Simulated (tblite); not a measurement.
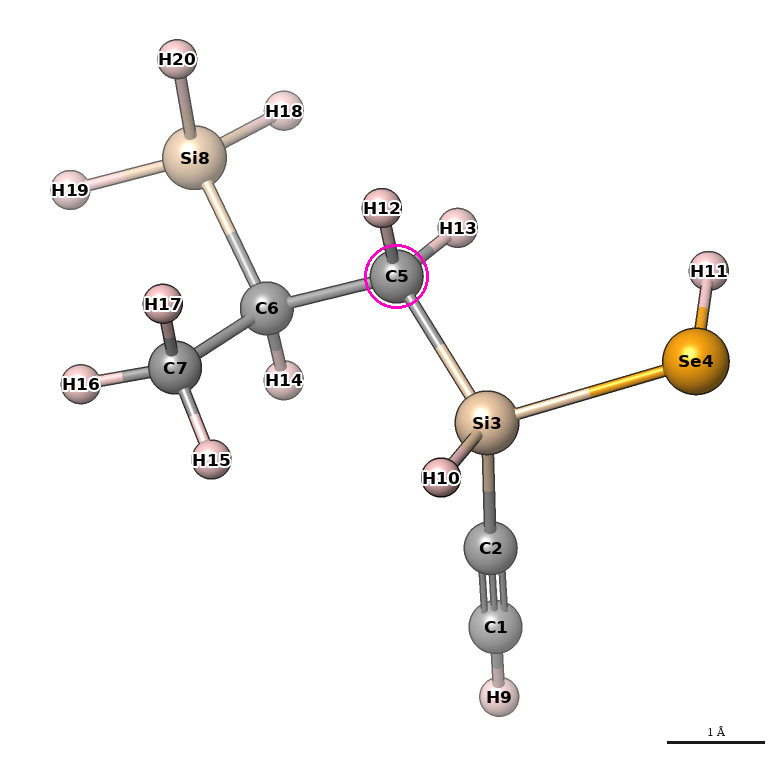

Orthographic view. Atoms fade into the background with distance from the viewer. The computed structure is the end point of a GFN2-xTB optimisation. A GFN2-xTB frequency run at this geometry shows a minimum.

Which atoms are bonded to the circled atom?

Answer. The circled atom is C5; it is bonded to Si3, C6, H12, H13.

Of C6 and H14, which is nearer the viewer?

Answer. C6; the bond to H14 points away from the viewer, so it looks shorter than its 1.10 Å.

What is the shortest path along bonds from the circled atom to C1?

Answer. C5–Si3–C2–C1, 3 bonds; through space the two are 4.08 Å apart.

Which atom is nearest the viewer?

Answer. H10, 2.3 Å in front of the mean position.

The GFN2-xTB harmonic vibrations run behind this (20 atoms in its input) needed 1.9 s of wall time on one thread of Arm Neoverse N1, with a peak memory of 0.18 GiB. The host was shared, so the time is rough.
